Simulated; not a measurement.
## Stack of Hf2CO2 MXene under blue phosphorene, shifted by a third of the diagonal in a perpendicular field

Wanted: the out-of-plane response of the stack of Hf2CO2 MXene under blue phosphorene, shifted by a third of the diagonal. A positive field points along +c.

Program: an electronic-structure code. Level of theory: plane-wave DFT, PBE-D3(BJ), built-in PAW. Results are calculated unless marked as measured.

## 1. Starting point

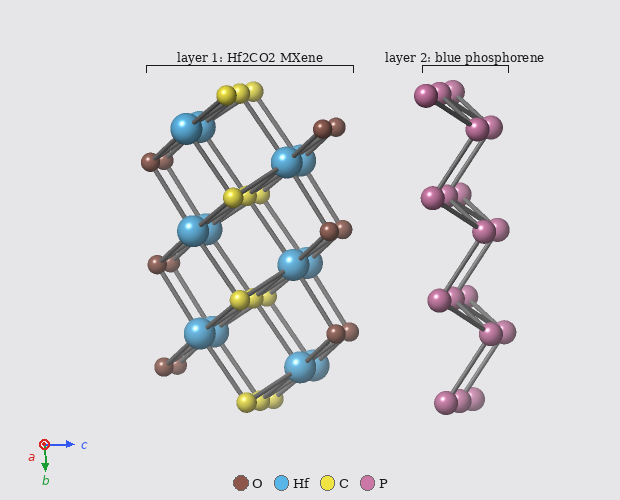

Start, viewed from the side, with the c axis across the page; oxygen brown, hafnium blue, carbon yellow, phosphorus pink. 2×3×1 cells are drawn. Bonds to atoms that aren't drawn are left out. Some periodic images of atoms are drawn too.

The cell holds 7 atoms: 2 O, 2 Hf, 1 C and 2 P. Its edges and angles: a = 3.284 Å, b = 3.284 Å, c = 49.443 Å, α = 90.0°, β = 90.0°, γ = 120.0°. Regions: layer 1: Hf2CO2 MXene, 5 atoms (2 O, 2 Hf and 1 C); layer 2: blue phosphorene, 2 atoms (2 P). Vacuum lies along c.

## 2. Relaxing the slab

The starting cell is a guess, so the in-plane lattice and the atoms are relaxed first, with the slab cut off from its images along the normal.

input.yaml reads:

```yaml
crystal:
  lattice:
    - [3.2845, 0.0, 0.0]
    - [-1.64225, 2.8444604387, 0.0]
    - [0.0, 0.0, 49.4429467946]
  atoms:
    - { symbol: O, position: [0.3333333333, 0.6666666667, 0.4065291675] }
    - { symbol: Hf, position: [0.6666666667, 0.3333333333, 0.4303692033] }
    - { symbol: C, position: [0.0, 0.0, 0.4566166635] }
    - { symbol: Hf, position: [0.3333333333, 0.6666666667, 0.4828641236] }
    - { symbol: O, position: [0.6666666667, 0.3333333333, 0.5067041594] }
    - { symbol: P, position: [0.0, 0.0, 0.5683914212] }
    - { symbol: P, position: [0.6666666667, 0.3333333333, 0.5934708325] }
  periodic: [true, true, false]
kpoints:
  mp_grid: { grid: [12, 12, 1] }
hamiltonian:
  xc: pbe
  dispersion: d3bj
scf:
  occupations: { method: fermi_dirac, width: 0.05 }
  convergence: { dr2_threshold: 1.0e-09 }
relax:
  f_tol: 0.004
  max_steps: 90
  cell: {}
output:
  write_potential: true
  write_density: true
  volumetric_format: npy
```

Launch:

```bash
> dft run input.yaml --threads 2 --pin off --max-ram 3072MiB --backend cpu --events-out ev --progress --plain --runs-dir out
```

Numbers of over 12 decimals in the logs are rounded to 6 here.

The program printed:

```text
Warning: relax.cell: scf.convergence.dr2_threshold = 1e-9 eV is looser than the 1.89040510664e-10 eV advised for a relaxation that steers and ends on the stress (1e-10 eV for each atom of the cell: 7, times the square of relax.cell.stress_2d_tol = 0.05 N/m over 19.2 Å (the atoms' height at the walk's start and 5 Å past either face), 2.598e-2 GPa, over a crystal's default 0.05). What an SCF threshold leaves in a stress goes as its square root, and in the free energy as the threshold itself, and one threshold admits the most on a small cell: [figures from the program's tests cut] Set scf.convergence.dr2_threshold to 1.89040510664e-10 eV or tighter. [rest of the remark cut]
Engine: dft, x86_64-unknown-linux-gnu
Pseudopotentials: kind: paw
Pseudopotential: O, paw, valence charge 6, recommended cutoff 420 eV (normal), O.paw
Pseudopotential: Hf, paw, valence charge 26, recommended cutoff 420 eV (normal), Hf.paw
Pseudopotential: C, paw, valence charge 4, recommended cutoff 420 eV (normal), C.paw
Pseudopotential: P, paw, valence charge 5, recommended cutoff 420 eV (normal), P.paw
Functional definition: PBE
  parameter kappa = 0.804
  parameter beta = 0.066725
  exchange = pbe_x(kappa = kappa, mu = beta*pi^2/3)
  correlation = pbe_c(beta = beta)
Crystal: 7 atoms, lattice volume = 461.927 Å³
Basis set: ecut = 420 eV, 9153 PW (Γ), exchange–correlation on 48×48×720 points (8 copies of the dense FFT grid, shifted against one another)
Bands: 47, of which v1, the nominal top of the filled ones, is band 39 counted from 1 (38 counted from 0)
Symmetry: 6 space group operations
Space group: P3m1 (ITA 156), of the structure as read, at distance tolerance 7.7e-5 Å
k-points: 19 of 144 (time reversal used)
Non-local potential: O, projectors of the file, l = 0: 2, l = 1: 2, l = 2: 1
Non-local potential: Hf, projectors of the file, l = 0: 3, l = 1: 2, l = 2: 2, l = 3: 3
Non-local potential: C, projectors of the file, l = 0: 2, l = 1: 2, l = 2: 1
Non-local potential: P, projectors of the file, l = 0: 2, l = 1: 2, l = 2: 2
PAW form: soft (Blöchl's): semilocal exchange-correlation on the pseudo side does not see the compensation charge
PAW one-centre angular grid: O, 110 points (default); XC on 64 Gauss nodes
PAW one-centre angular grid: Hf, 590 points (default); XC on 64 Gauss nodes
PAW one-centre angular grid: C, 110 points (default); XC on 64 Gauss nodes
PAW one-centre angular grid: P, 110 points (default); XC on 64 Gauss nodes
Initial density: superposition of atomic densities (neutral atoms: chi_scale 0, normalization atom), corrected by the library's trained network
Initial wavefunctions: pseudopotential atomic-orbital guess
Functional: x = pbe(κ = 0.804, μ = 0.219515), c = pbe(β = 0.066725)
SCF iter   1: F=—  HF=-34346.923565 eV  |F-HF|=—  |Δ(HF+E_count)|=         —  Δρ=2.65e-3  dr2=4.48e-1  ethr=1.77e-3  ⟨swp⟩=14.4  Hψ=6345  notcnv=0  defer=4
preconditioner: auto → Resta (q_TF=auto, 2.028 Å⁻¹)  ε∞=2.3  [insulator: Δε(μ)=0.811 eV  Ē_g=12.003 eV  σ=0.050 eV  W_gap=1.00  n_scr=30 (ndim 8)  ℏωp=13.6 eV  f_vac=0.748  D(μ)=0.00/eV (n_scr^D=0)  ε∞_Penn≈2.3  vacuum switching on, ρ_ref=1.0e-2 e/Å³]
SCF iter   2: F=—  HF=-34347.059323 eV  |F-HF|=—  |Δ(HF+E_count)|=   1.36e-1  Δρ=8.12e-3  dr2=1.05e1  ethr=5.74e-4  ⟨swp⟩=4.8  Hψ=1701  notcnv=0  defer=40  recentre
preconditioner: auto → LDOS  [metal: Δε(μ)=0.056 eV  Ē_g=12.324 eV  σ=0.050 eV  W_gap=0.26  n_scr=30 (ndim 8)  ℏωp=13.6 eV  f_vac=0.748  D(μ)=4.42/eV (n_scr^D=20)  β→1.0]
SCF iter   3: F=—  HF=-34346.908431 eV  |F-HF|=—  |Δ(HF+E_count)|=   1.51e-1  Δρ=1.85e-3  dr2=3.19e-1  ethr=5.74e-4  ⟨swp⟩=4.3  Hψ=1503  notcnv=0  defer=33
SCF iter   4: F=—  HF=-34346.885343 eV  |F-HF|=—  |Δ(HF+E_count)|=   2.31e-2  Δρ=1.48e-3  dr2=2.10e-1  ethr=4.08e-4  ⟨swp⟩=2.0  Hψ=1098  notcnv=0  defer=37
SCF iter   5: F=—  HF=-34346.861898 eV  |F-HF|=—  |Δ(HF+E_count)|=   2.34e-2  Δρ=6.85e-4  dr2=5.53e-2  ethr=2.69e-4  ⟨swp⟩=3.4  Hψ=1242  notcnv=0  defer=38
SCF iter   6: F=—  HF=-34346.885805 eV  |F-HF|=—  |Δ(HF+E_count)|=   2.39e-2  Δρ=2.07e-3  dr2=9.12e-1  ethr=7.09e-5  ⟨swp⟩=3.5  Hψ=1655  notcnv=0  defer=49  recentre
SCF iter   7: F=—  HF=-34346.858171 eV  |F-HF|=—  |Δ(HF+E_count)|=   2.76e-2  Δρ=2.84e-4  dr2=9.91e-4  ethr=7.09e-5  ⟨swp⟩=2.4  Hψ=1207  notcnv=0  defer=49
SCF iter   8: F=—  HF=-34346.860726 eV  |F-HF|=—  |Δ(HF+E_count)|=   2.56e-3  Δρ=6.97e-4  dr2=3.28e-2  ethr=1.27e-6  ⟨swp⟩=3.6  Hψ=2346  notcnv=0  defer=41
SCF iter   9: F=—  HF=-34346.858693 eV  |F-HF|=—  |Δ(HF+E_count)|=   2.03e-3  Δρ=2.27e-4  dr2=7.89e-3  ethr=1.27e-6  ⟨swp⟩=2.9  Hψ=2082  notcnv=0  defer=41
SCF iter  10: F=—  HF=-34346.858366 eV  |F-HF|=—  |Δ(HF+E_count)|=   3.27e-4  Δρ=1.12e-4  dr2=1.96e-3  ethr=1.27e-6  ⟨swp⟩=1.6  Hψ=995  notcnv=0  defer=41
SCF iter  11: F=—  HF=-34346.858290 eV  |F-HF|=—  |Δ(HF+E_count)|=   7.58e-5  Δρ=2.86e-5  dr2=7.05e-5  ethr=1.27e-6  ⟨swp⟩=1.9  Hψ=1057  notcnv=0  defer=41
SCF iter  12: F=—  HF=-34346.858328 eV  |F-HF|=—  |Δ(HF+E_count)|=   3.80e-5  Δρ=3.41e-5  dr2=1.41e-5  ethr=9.03e-8  ⟨swp⟩=2.7  Hψ=1662  notcnv=0  defer=41
SCF iter  13: F=—  HF=-34346.858329 eV  |F-HF|=—  |Δ(HF+E_count)|=   8.83e-7  Δρ=1.81e-5  dr2=2.57e-5  ethr=1.81e-8  ⟨swp⟩=3.1  Hψ=1781  notcnv=0  defer=41
SCF iter  14: F=—  HF=-34346.858327 eV  |F-HF|=—  |Δ(HF+E_count)|=   1.53e-6  Δρ=3.76e-5  dr2=1.87e-5  ethr=1.81e-8  ⟨swp⟩=2.8  Hψ=1825  notcnv=0  defer=41
SCF iter  15: F=—  HF=-34346.858323 eV  |F-HF|=—  |Δ(HF+E_count)|=   3.97e-6  Δρ=4.70e-6  dr2=2.30e-7  ethr=1.81e-8  ⟨swp⟩=2.6  Hψ=1702  notcnv=0  defer=41
SCF iter  16: F=—  HF=-34346.858191 eV  |F-HF|=—  |Δ(HF+E_count)|=   1.33e-4  Δρ=2.35e-6  dr2=7.09e-8  ethr=2.95e-10  ⟨swp⟩=3.7  Hψ=2295  notcnv=0  defer=41
SCF iter  17: F=—  HF=-34346.858191 eV  |F-HF|=—  |Δ(HF+E_count)|=   3.77e-9  Δρ=3.63e-7  dr2=2.93e-9  ethr=9.09e-11  ⟨swp⟩=2.7  Hψ=1752  notcnv=0  defer=41
SCF iter  18: F=-34346.858191 eV  HF=-34346.858191 eV  |F-HF|=1.60e-9  |Δ(HF+E_count)|=   3.43e-9  Δρ=1.47e-7  dr2=1.29e-10  ethr=1.28e-12  ⟨swp⟩=13.8  Hψ=9291  notcnv=0
SCF 1 converged in 18 iterations: F = -34346.858191 eV  dr2 = 1.29e-10
  greatest PAW one-centre occupation: 0.999 electrons in one spin orbital (limit 2), on the Hf atom at site 1 (counted from 0), in its partial waves of l = 0
relax step   1: F+E_penalty+E_count = -34346.85819068 eV  Δ(F+E_penalty+E_count) = +0.000e0 eV  max|allowed force component| = 4.475e0 eV/Å  Δτ_max = 0.0000 Å  P = -8.703 N/m  Ω = 461.927 Å³  fix = [c, alpha, beta]  reactions: c +0.000 N/m  (18 SCF iters, accepted)
Crystal: 7 atoms, lattice volume = 455.940 Å³
[...]
[... from here on, the SCF cycles and remarks between the steps are left out ...]
relax step   4: F+E_penalty+E_count = -34347.74528209 eV  Δ(F+E_penalty+E_count) = -1.091e-2 eV  max|allowed force component| = 6.689e-1 eV/Å  Δτ_max = 0.1948 Å  P = -0.126 N/m  Ω = 451.538 Å³  energy of the carried Pulay correction = +5.007e-3 eV  fix = [c, alpha, beta]  reactions: c -0.000 N/m  (13 SCF iters, accepted)
relax step   5: F+E_penalty+E_count = -34347.78815256 eV  Δ(F+E_penalty+E_count) = -4.287e-2 eV  max|allowed force component| = 6.321e-2 eV/Å  Δτ_max = 0.1949 Å  P = -0.518 N/m  Ω = 455.333 Å³  energy of the carried Pulay correction = +3.165e-3 eV  fix = [c, alpha, beta]  reactions: c -0.000 N/m  (14 SCF iters, accepted)
relax step   6: F+E_penalty+E_count = -34347.78907570 eV  Δ(F+E_penalty+E_count) = -9.231e-4 eV  max|allowed force component| = 2.578e-2 eV/Å  Δτ_max = 0.0529 Å  P = -0.348 N/m  Ω = 455.654 Å³  energy of the carried Pulay correction = +3.010e-3 eV  fix = [c, alpha, beta]  reactions: c -0.000 N/m  (11 SCF iters, accepted)
relax step   7: F+E_penalty+E_count = -34347.78967727 eV  Δ(F+E_penalty+E_count) = -6.016e-4 eV  max|allowed force component| = 1.537e-2 eV/Å  Δτ_max = 0.0043 Å  P = -0.066 N/m  Ω = 454.943 Å³  energy of the carried Pulay correction = +3.354e-3 eV  fix = [c, alpha, beta]  reactions: c -0.000 N/m  (9 SCF iters, accepted)
relax step   8: F+E_penalty+E_count = -34347.78975534 eV  Δ(F+E_penalty+E_count) = -7.807e-5 eV  max|allowed force component| = 1.508e-3 eV/Å  Δτ_max = 0.0007 Å  P = +0.001 N/m  Ω = 454.827 Å³  energy of the carried Pulay correction = +3.410e-3 eV  fix = [c, alpha, beta]  reactions: c +0.000 N/m  (7 SCF iters, accepted)
relax step   9: F+E_penalty+E_count = -34347.78672919 eV  Δ(F+E_penalty+E_count) = +3.026e-3 eV  max|allowed force component| = 1.517e-3 eV/Å  Δτ_max = 0.0000 Å  P = -0.070 N/m  Ω = 454.827 Å³  fix = [c, alpha, beta]  reactions: c -0.000 N/m  stress off target by 6.97e-2 N/m on what of the cell is left free  SCF on the basis re-selected at this cell (its energy is not comparable with the rows above)  (7 SCF iters)
relax step  10: F+E_penalty+E_count = -34347.78680093 eV  Δ(F+E_penalty+E_count) = -7.173e-5 eV  max|allowed force component| = 2.168e-4 eV/Å  Δτ_max = 0.0004 Å  P = -0.002 N/m  Ω = 454.690 Å³  energy of the carried Pulay correction = +6.550e-5 eV  fix = [c, alpha, beta]  reactions: c -0.000 N/m  (7 SCF iters, accepted)
iter 1 solved again at ethr=2.73e-7 eV; its pass at ethr=3.10e-3 eV (dr2=2.13e-4 eV) is discarded
SCF iter   1: F=—  HF=-34347.786869 eV  |F-HF|=—  |Δ(HF+E_count)|=         —  Δρ=1.71e-6  dr2=1.34e-8  ethr=2.73e-7  ⟨swp⟩=6.4  Hψ=10584  notcnv=0
eigensolver tolerance schedule: the retry pair's looser diagonalisation over-reported the residual by 15847.89 of it (diagonalisation noise at an unbounded share of the residual, at the tolerance the schedule requests for it); recorded, not acted on — ethr = c·dr2/N_el stays at c = 1.0e-1
SCF iter   2: F=—  HF=-34347.786742 eV  |F-HF|=—  |Δ(HF+E_count)|=   1.27e-4  Δρ=1.12e-6  dr2=7.53e-9  ethr=1.72e-11  ⟨swp⟩=7.3  Hψ=4690  notcnv=0
SCF iter   3: F=—  HF=-34347.786742 eV  |F-HF|=—  |Δ(HF+E_count)|=   1.65e-9  Δρ=6.15e-7  dr2=2.02e-9  ethr=9.65e-12  ⟨swp⟩=2.7  Hψ=1345  notcnv=0
SCF iter   4: F=-34347.786742 eV  HF=-34347.786742 eV  |F-HF|=7.13e-10  |Δ(HF+E_count)|=  3.71e-10  Δρ=3.38e-7  dr2=6.15e-10  ethr=1.28e-12  ⟨swp⟩=20.7  Hψ=9841  notcnv=0
SCF 11 converged in 4 iterations: F = -34347.786742 eV  dr2 = 6.15e-10
relax step  11: F+E_penalty+E_count = -34347.78674183 eV  Δ(F+E_penalty+E_count) = +5.910e-5 eV  max|allowed force component| = 1.979e-4 eV/Å  Δτ_max = 0.0000 Å  P = -0.002 N/m  Ω = 454.690 Å³  fix = [c, alpha, beta]  reactions: c -0.000 N/m  stress off target by 2.39e-3 N/m on what of the cell is left free  SCF on the basis re-selected at this cell (its energy is not comparable with the rows above)  (4 SCF iters)
basis re-selected at this cell: Δ(F+E_penalty+E_count) = +5.910e-5 eV, ΔP = -0.001 N/m vs the last step (what re-selecting the basis moved, of the pressure what is left beyond the Pulay correction that the steps carried, after the strain that the cell walked since its last selection, with what the two solves' SCF thresholds leave and, on support functions, any second-order correction that the steps lacked; it is no m [...]
WARN: The output density's exchange-correlation potential varies sharply where the density is thin. Do not read a vacuum level from v_tot or v_xc, or from such a field of the output density. On a cell that repeats whose density bears no net charge and no dipole along the vacuum's axis use v_es (v_loc + v_h of the components); under efield.dipole_correction with no amplitude use v_es + v_field, which holds any externa [...]
SCF converged after 4 iterations
Free energy (F): -34347.786742 eV
Harris-Foulkes:  -34347.786742 eV  (|F-HF|=7.13e-10)
Internal energy: -34347.786738 eV  (E = F + TS)
E sigma→0 (E₀):  -34347.786740 eV
Entropy (-TS):   -0.000004 eV (-0.001 meV/atom)
Fermi energy:    -4.996861 eV
--- Per-component energies (eV) ---
  E_band       = -1580.863337
  E_kinetic    = 1422.251822
  E_local      = -587304.101678  (includes V_loc(G=0)·N_el)
  E_nonlocal   = -2295.897177
  E_hartree    = 292372.108779
  E_xc         = -918.565979
  E_vxc        = -901.610257  (∫ρ·V_xc dr)
  E_paw        = -15408.803823  (= ΣΔE_a)
  E_vpaw       = 2754.277955  (= ΣTr[D̂ρ^β])
  E_aug_tail   = 0.004907  (compensation charges beyond the density's cutoff)
  E_ewald      = 277786.821407
  E_disp       = -1.604996  (pairwise vdW)
  E_smearing   = -0.000004  (= −TS)
  E_closure    = -0.000000  (closes the sum)
  Σ components = -34347.786742   (vs F -34347.786742, Δ=0.00e0)
--- Forces (eV/Å), atoms counted from 1 ---
  atom   1  O      0.00000000     0.00000000    -0.00010165
  atom   2  Hf     0.00000000     0.00000000     0.00019773
  atom   3  C      0.00000000     0.00000000    -0.00008031
  atom   4  Hf    -0.00000000    -0.00000000    -0.00007352
  atom   5  O     -0.00000000    -0.00000000     0.00001970
  atom   6  P      0.00000000     0.00000000     0.00000215
  atom   7  P     -0.00000000    -0.00000000     0.00003436
  max |Σ_I F_I| component: 1.54e-6 eV/Å
--- 2D stress c σ (N/m, compression-positive) ---
       -0.002387      -0.000000       0.000000
       -0.000000      -0.002387      -0.000000
        0.000000      -0.000000      -0.000000
  P = ½ c Tr σ = -0.0024 N/m
--- Band table (eV; the first three rows and the last of 19) ---
  k-point 0: bands = [... 35 lower, -6.1831, -6.1831, -5.4484, -5.4484, -3.1833, -3.1833, -2.8318, -2.1538, ... 4 higher]
  k-point 1: bands = [... 35 lower, -6.4383, -6.1988, -6.0000, -5.7042, -3.2525, -2.8641, -2.6807, -2.4594, ... 4 higher]
  k-point 2: bands = [... 35 lower, -6.9869, -6.5739, -6.1571, -6.1083, -3.6373, -3.1428, -2.2873, -2.2579, ... 4 higher]
  k-point 18: bands = [... 35 lower, -7.9451, -7.9008, -7.8451, -7.7253, -4.0487, -2.8479, -1.8422, -1.8333, ... 4 higher]
  the weakly bound empty levels are not read free of the cell's end (no_gap_told)
--- Relaxed structure (9 steps of the walk, 9 accepted, 2 SCFs on fresh bases) ---
  F+E_penalty+E_count = -34347.78674183 eV   max|allowed force component| = 1.979e-4 eV/Å   (the final SCF, on the basis selected at the relaxed cell)
  cell:  # Å, volume = 454.6901 Å³
    - [3.258669, 0, 0]
    - [-1.629334, 2.822090, 0]
    - [0, 0, 49.4429467946]
  atoms:
    - { symbol: O, position: [0.333333, 0.666667, 0.411336] }
    - { symbol: Hf, position: [0.666667, 0.333333, 0.430342] }
    - { symbol: C, position: [1.4727448285401785e-17, 7.401486830888825e-17, 0.458165] }
    - { symbol: Hf, position: [0.333333, 0.666667, 0.485988] }
    - { symbol: O, position: [0.666667, 0.333333, 0.504889] }
    - { symbol: P, position: [1.472744828539879e-17, 7.401486830888226e-17, 0.564550] }
    - { symbol: P, position: [0.666667, 0.333333, 0.589677] }
```

The job ended after 11 min (2 threads of Intel Xeon at 2.50GHz (Skylake/Cascade Lake), shared host; peak memory 0.88 GiB).

Relaxation path:

| step | energy less that of the first step (eV) | largest force component (eV/Å) | volume (Å³) |
| --- | --- | --- | --- |
| 1 | 0.0000 | 4.4750 | 461.93 |
| 2 | -0.5955 | 3.3040 | 455.94 |
| 3 | -0.8762 | 0.2462 | 466.19 |
| 4 | -0.8871 | 0.6689 | 451.54 |
| 5 | -0.9300 | 0.0632 | 455.33 |
| 6 | -0.9309 | 0.0258 | 455.65 |
| 7 | -0.9315 | 0.0154 | 454.94 |
| 8 | -0.9316 | 0.0015 | 454.83 |
| 9* | -0.9285 | 0.0015 | 454.83 |
| 10 | -0.9286 | 0.0002 | 454.69 |
| 11* | -0.9286 | 0.0002 | 454.69 |

Relaxation steps marked * repeat the geometry before them on a plane-wave basis chosen anew for their cell, so energy and pressure can jump there.

Forces are held to the 6 operations that the run works with; a distortion that breaks them can't arise in this run.

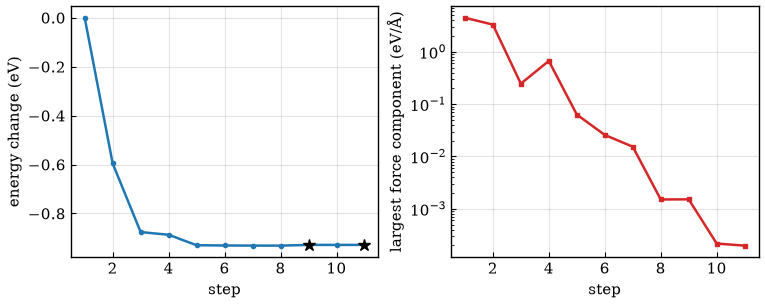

Energy and largest force along the relaxation. Stars mark steps on a basis chosen anew.

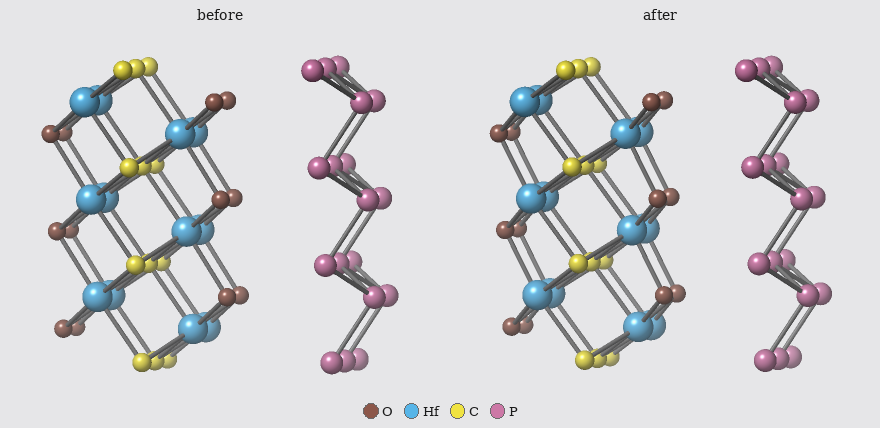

The structure before and after the relaxation, drawn at the same scale. Bonds to atoms that aren't drawn are left out.

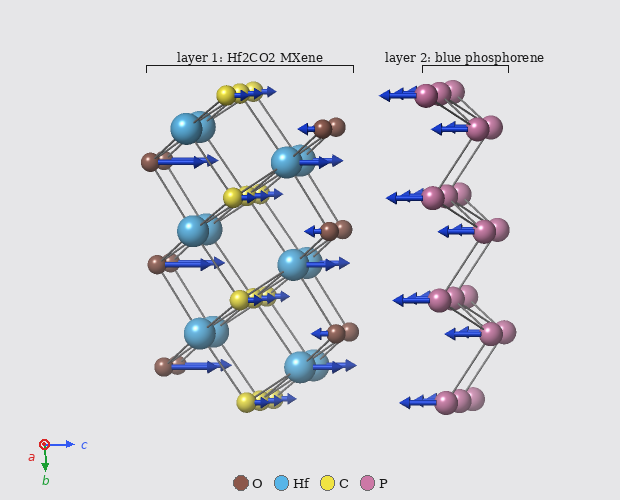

Displacements in the relaxation, exaggerated, measured against the changing cell; the longest in the cell stands for 0.24 Å. Bonds to atoms that aren't drawn are left out. 2×3×1 cells are drawn. Some periodic images of atoms are drawn too.

| cell as run | before | after | change |
| --- | --- | --- | --- |
| a (Å) | 3.284 | 3.259 | -0.8 % |
| b (Å) | 3.284 | 3.259 | -0.8 % |

The atoms that moved most (Å, along periodic axes as changes of fractional coordinates times the final cell, across vacuum about the mean position):

| atom | dx | dy | dz | length |
| --- | --- | --- | --- | --- |
| O1 | 0.000 | 0.000 | 0.238 | 0.238 |
| P6 | 0.000 | 0.000 | -0.190 | 0.190 |
| P7 | 0.000 | 0.000 | -0.188 | 0.188 |
| Hf4 | 0.000 | 0.000 | 0.154 | 0.154 |
| O5 | 0.000 | 0.000 | -0.090 | 0.090 |
| C3 | 0.000 | 0.000 | 0.077 | 0.077 |

The lattice constant a goes from 3.284 to 3.259 Å.

[end of part 1 of 2]

[Logs are printed without paths, hosts, clocks, repeated set-up lines and the standing remarks that a program may print on its own settings, such as how far it seeks lower states.]

[Hosts, paths, dates, database ids (printed as entryN), source tags and the programs' standing remarks are cut or masked in the printed files.]

[Maps of the electrostatic potential energy from the program leave out the sawtooth potential of an applied field or a dipole correction, so their vacuum need not be flat; planar profiles and work functions include it.]
